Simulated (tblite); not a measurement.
```xyz
21
charge 0, multiplicity 1
C     2.8804    0.5737    0.5217
S     2.1214   -0.9744    1.0896
C     0.3895   -0.8263    0.4804
C     0.2961   -0.9323   -1.0370
B    -1.1222   -0.5729   -1.6182
C    -2.1064    0.2991   -0.7573
C    -1.8029    0.3360    0.7453
C    -0.3001    0.4243    1.0063
H     2.7490    0.6854   -0.5509
H     3.9376    0.4916    0.7527
H     2.4514    1.4170    1.0546
H    -0.0744   -1.7064    0.9352
H     0.9888   -0.2109   -1.4890
H     0.6574   -1.9125   -1.3566
H    -1.3950   -0.8632   -2.7204
H    -3.1539    0.0287   -0.9101
H    -2.0190    1.3172   -1.1579
H    -2.3044    1.1861    1.2145
H    -2.1894   -0.5728    1.2128
H    -0.1139    0.5210    2.0783
H     0.1012    1.3085    0.5053
```

Describe the molecule in this file.

Formula C₆H₁₃BS. As SMILES it reads `CS[C@@H]1CBCCC1`. Independent rings (smallest set): 1 of 6 members. Among its groups: thioether, B–H bond. The point group is C1. Coordination: 6 C tetrahedral; 1 S bent; 1 B trigonal planar.

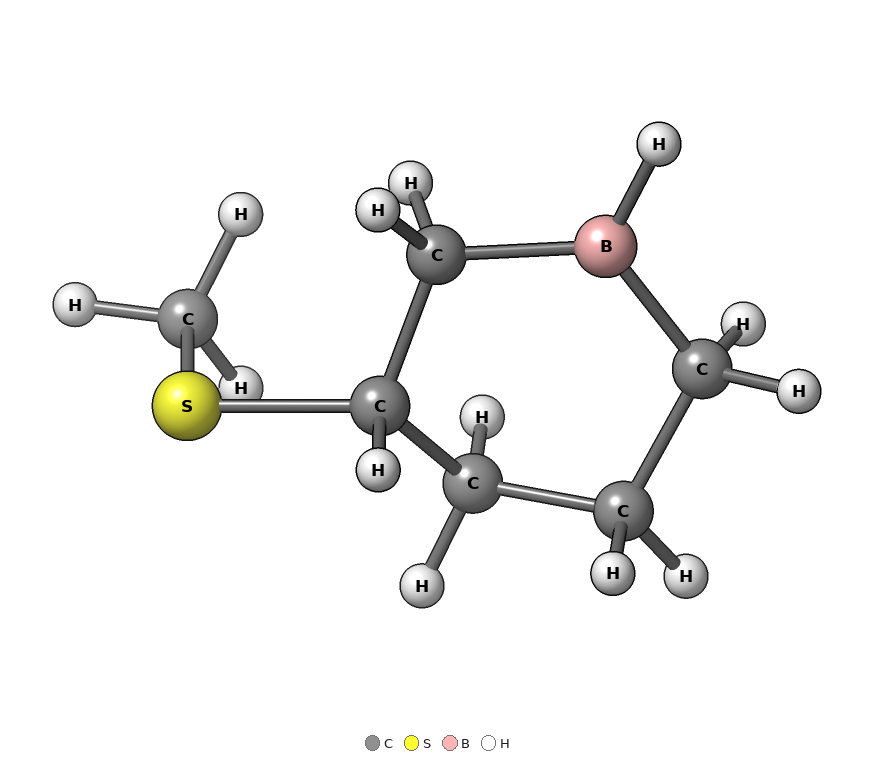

Simulated data, not a measurement (program: tblite).

The GFN2-xTB harmonic vibrations run behind this (21 atoms in its input) needed 2.4 s on one thread of Intel Xeon at 2.5 GHz, with a peak memory of 0.18 GiB. The host was shared, so the time is rough.
